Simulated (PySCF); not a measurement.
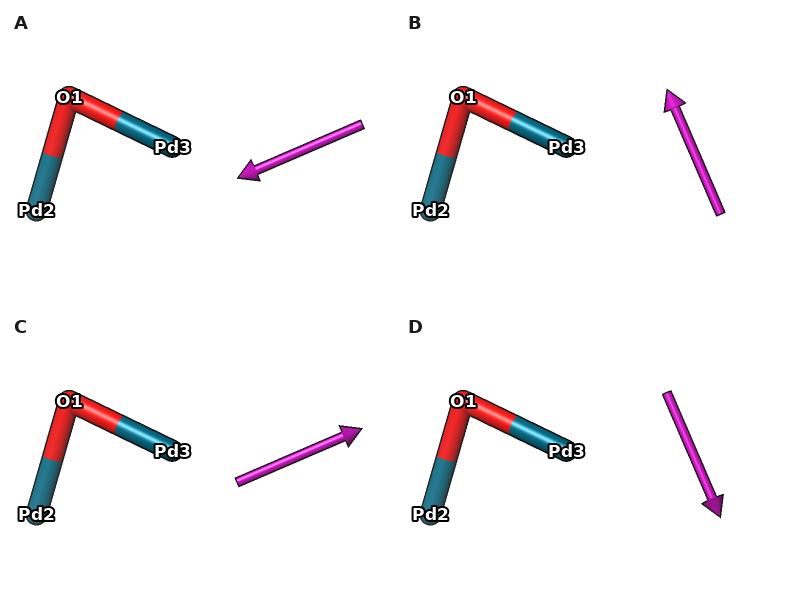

The same molecule four times, each with an arrow. The species is neutral and a spin singlet. The geometry was computed by an optimisation with PBE0/def2-TZVP with core potentials. Level of theory: RKS-based PBE0, O def2-TZVP, Pd def2-TZVP with ECP28; scalar-relativistic core potentials; density fitting (PySCF 2.14.0).

### Which arrow points along the dipole moment, from the negative to the positive end?

D. The dipole moment is 2.54 D; it points from the side of O1 to the side of Pd2, Pd3 (the outermost atoms at the two ends).

The search tried a few shapes and spins; others may lie lower.

The PySCF run behind this (3 atoms in its input) took 21 s on 4 threads (processor not recorded).
